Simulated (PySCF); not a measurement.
# SiH₂F₂: geometry relaxation

The run: geometry relaxation of SiH₂F₂, SMILES F[SiH2]F. Method and program: B3LYP/pcSseg-2 tight geometry optimisation and Hessian, gas phase (PySCF 2.14.0).

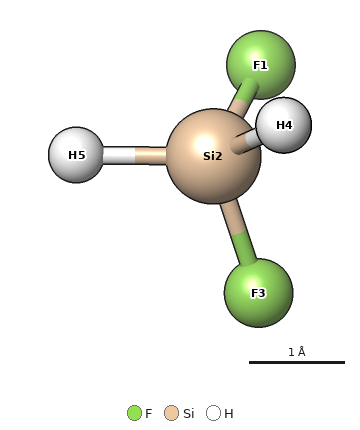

The starting structure (ball-and-stick view, seen at a tilt; atoms are numbered from 1 in the order of the input). Bond lengths as drawn: F–Si 1.59 Å and H–Si 1.44 Å.

## The input
```
{"job": {"xc": "B3LYP", "basis": "pcSseg-2", "grid": 2, "temperatures": [200, 350], "kind": "geom"}, "charge": 0, "multiplicity": 1}
F     -1.207527    -0.922335    -0.050775
Si     0.003555     0.112446     0.004535
F      1.274415    -0.811090    -0.265133
H     -0.133559     1.017116    -1.110948
H      0.097605     0.615274     1.353579
```

The first line tells a small driver script what to run in PySCF; the rest is the geometry in Å.

Machine: 1 CPU thread, shared host.

Launched with:
```bash
OMP_NUM_THREADS=1 python <driver script> task.json out
```

## The program's output
```
step   0  E = -13350.9607376 eV  max force = 1.46573
step   1  E = -13350.9893411 eV  max force = 0.68879
step   2  E = -13351.0192334 eV  max force = 0.02399
step   3  E = -13351.0192825 eV  max force = 0.00601
step   4  E = -13351.0192885 eV  max force = 0.00633
step   5  E = -13351.0192894 eV  max force = 0.00393
step   6  E = -13351.0192894 eV  max force = 0.00393
step   7  E = -13351.0192894 eV  max force = 0.00396
harmonic wavenumbers (cm-1): 316.6 715.6 736.8 857.7 899.7 983.5 993.5 2287.7 2298.6
```

## Trajectory as extended XYZ (Å, eV, eV/Å), 8 frames, from step=0 to step=7
```
5
Properties=species:S:1:pos:R:3:forces:R:3 step=0 energy=-13350.96074
F    -1.2075   -0.9223   -0.0508   -0.2554   0.2359   0.0610
Si    0.0036    0.1124    0.0045    0.0451  -1.4657  -0.2352
F     1.2744   -0.8111   -0.2651    0.2396   0.2582   0.0134
H    -0.1336    1.0171   -1.1109   -0.0427   0.5351  -0.2200
H     0.0976    0.6153    1.3536    0.0133   0.4365   0.3808
5
Properties=species:S:1:pos:R:3:forces:R:3 step=1 energy=-13350.98934
F    -1.2838   -0.9144   -0.0422    0.3039  -0.1041  -0.0402
Si    0.0065    0.0186   -0.0104   -0.0209   0.6888   0.1024
F     1.3499   -0.7962   -0.2709   -0.2971  -0.1361   0.0096
H    -0.1298    1.0449   -1.0606    0.0002  -0.2134  -0.0861
H     0.0917    0.6585    1.3155    0.0140  -0.2352   0.0142
5
Properties=species:S:1:pos:R:3:forces:R:3 step=2 energy=-13351.01923
F    -1.2474   -0.9193   -0.0461   -0.0206  -0.0186  -0.0014
Si    0.0054    0.0577   -0.0046    0.0016   0.0162   0.0073
F     1.3141   -0.8046   -0.2682    0.0175  -0.0240  -0.0106
H    -0.1323    1.0369   -1.0896   -0.0018   0.0153  -0.0115
H     0.0947    0.6407    1.3398    0.0033   0.0111   0.0161
5
Properties=species:S:1:pos:R:3:forces:R:3 step=3 energy=-13351.01928
F    -1.2464   -0.9213   -0.0467   -0.0060   0.0037   0.0034
Si    0.0056    0.0577   -0.0042   -0.0024   0.0018  -0.0032
F     1.3134   -0.8069   -0.2691    0.0024  -0.0012  -0.0012
H    -0.1323    1.0386   -1.0890    0.0006  -0.0001  -0.0010
H     0.0942    0.6433    1.3402    0.0054  -0.0043   0.0021
5
Properties=species:S:1:pos:R:3:forces:R:3 step=4 energy=-13351.01929
F    -1.2472   -0.9206   -0.0464    0.0013   0.0050   0.0015
Si    0.0055    0.0579   -0.0044    0.0011  -0.0049   0.0001
F     1.3140   -0.8061   -0.2687   -0.0063  -0.0009  -0.0026
H    -0.1324    1.0381   -1.0898    0.0003   0.0010   0.0014
H     0.0945    0.6421    1.3405    0.0036  -0.0002  -0.0004
5
Properties=species:S:1:pos:R:3:forces:R:3 step=5 energy=-13351.01929
F    -1.2470   -0.9207   -0.0465   -0.0024   0.0027   0.0018
Si    0.0055    0.0578   -0.0043    0.0001   0.0003   0.0001
F     1.3139   -0.8062   -0.2688   -0.0021  -0.0030  -0.0030
H    -0.1324    1.0382   -1.0896    0.0004   0.0010   0.0008
H     0.0945    0.6423    1.3404    0.0039  -0.0009   0.0003
5
Properties=species:S:1:pos:R:3:forces:R:3 step=6 energy=-13351.01929
F    -1.2470   -0.9207   -0.0465   -0.0024   0.0027   0.0018
Si    0.0055    0.0578   -0.0043    0.0001   0.0003   0.0001
F     1.3139   -0.8062   -0.2688   -0.0021  -0.0030  -0.0030
H    -0.1324    1.0382   -1.0896    0.0004   0.0010   0.0008
H     0.0945    0.6423    1.3404    0.0039  -0.0009   0.0003
5
Properties=species:S:1:pos:R:3:forces:R:3 step=7 energy=-13351.01929
F    -1.2470   -0.9207   -0.0465   -0.0022   0.0029   0.0018
Si    0.0055    0.0578   -0.0043    0.0001   0.0000   0.0000
F     1.3139   -0.8062   -0.2688   -0.0023  -0.0028  -0.0029
H    -0.1324    1.0382   -1.0896    0.0004   0.0009   0.0008
H     0.0944    0.6423    1.3404    0.0040  -0.0009   0.0002
```

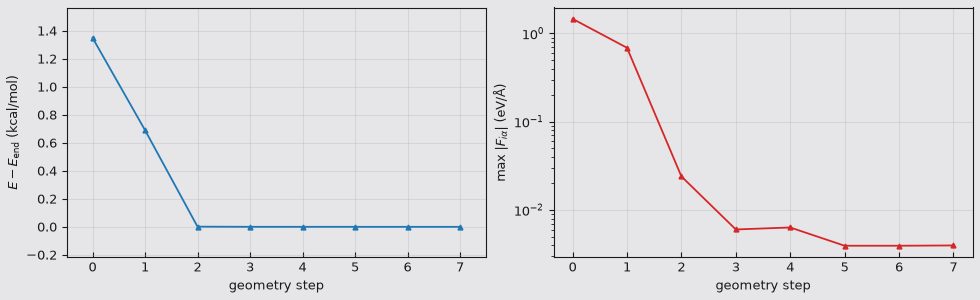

Progress of the relaxation, step by step (steps are counted from 0).

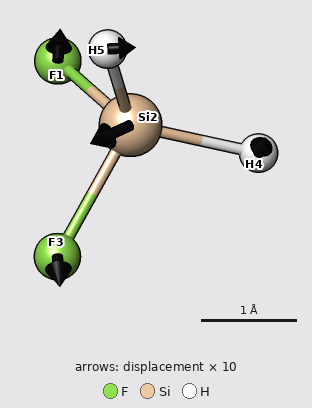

The starting structure with the displacements as black arrows, magnified 10 times (ball-and-stick view, seen at a tilt). The two geometries are laid on each other by the best rigid fit. Over 7 geometry steps the energy falls by 1.35 kcal/mol. The largest force component goes from 1.5 to 0.004 eV/Å. The largest move after the best rigid fit is that of Si2, 0.055 Å. Largest moves by element: Si 0.055 Å, F 0.040 Å, H 0.030 Å. Among the contacts that change: Si2–H4 1.443 → 1.469 Å. Among the angles that change: H4–Si2–H5 120.7° → 114.6°, F1–Si2–F3 102.9° → 108.0°. (Atoms are counted from 1 in the order of the input.)

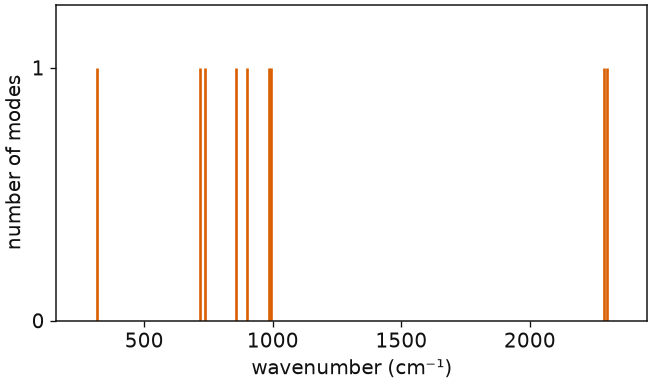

Harmonic vibrational wavenumbers from the force constants; neighbouring modes closer than 9 cm⁻¹ are counted in one stick. 9 modes from 317 to 2299 cm⁻¹, none imaginary.

## Results in brief

```tsv
quantity	value
outcome	converged
wavenumbers, lowest and highest	317 and 2299 cm⁻¹
wall time	2.3 min
peak memory	0.59 GiB
```

Hardware used: one thread of AMD EPYC 7B13. The machine was shared with other jobs.
